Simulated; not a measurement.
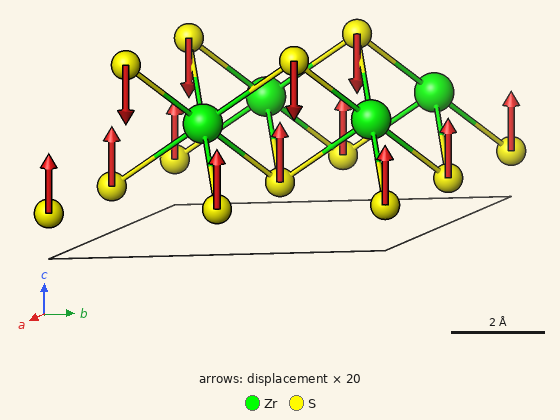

A relaxation of a slab of composition ZrS2 (coarse preliminary run). The starting structure is drawn; red arrows show the displacements (the part carried along by the change of the cell is left out), magnified 20 times.

Style: ball-and-stick. Shown: the 2 × 2 repeat of the cell, outlined in the plane, without the vacuum, slightly off an axis.

These are results of an electronic-structure code, DFT PBE, scalar-relativistic, plane waves, PAW, not measurements. Set-up: plane-wave cutoff 420 eV; k-point mesh 6 × 6 × 1; occupations gaussian; smearing width 0.1 eV; no spin polarisation; cell and atoms relaxed; force threshold 0.05 eV/Å; at most 80 steps.

### Which element moves most?

Sulfur: up to 0.067 Å, against 0.000 Å for zirconium.

### Describe the change and its energy.

The energy falls by 38.8 meV per cell of the calculation in 3 accepted moves (5 points after the start). The largest force component goes from 0.63 to under 0.0001 eV/Å. The line search rejected the trial step at point 1 of the run. At 1 point the geometry stayed and the basis and grid were re-selected for the new cell (energy shift of 0.1 meV per cell of the calculation at most each time). The largest moves, 0.067 Å, are those of S atoms. Zr stays in place. In the plane the drawn cell goes a 7.343 → 7.378 Å (+0.5 %), b 7.343 → 7.378 Å (+0.5 %). Some distances before and after: S–Zr 2.604 → 2.574 Å. The program noted that it reset the height of the cell. The run took 5.2 s on 4 threads of Intel(R) Xeon(R) 6975P-C (Granite Rapids) (shared host), peak memory 0.67 GiB.
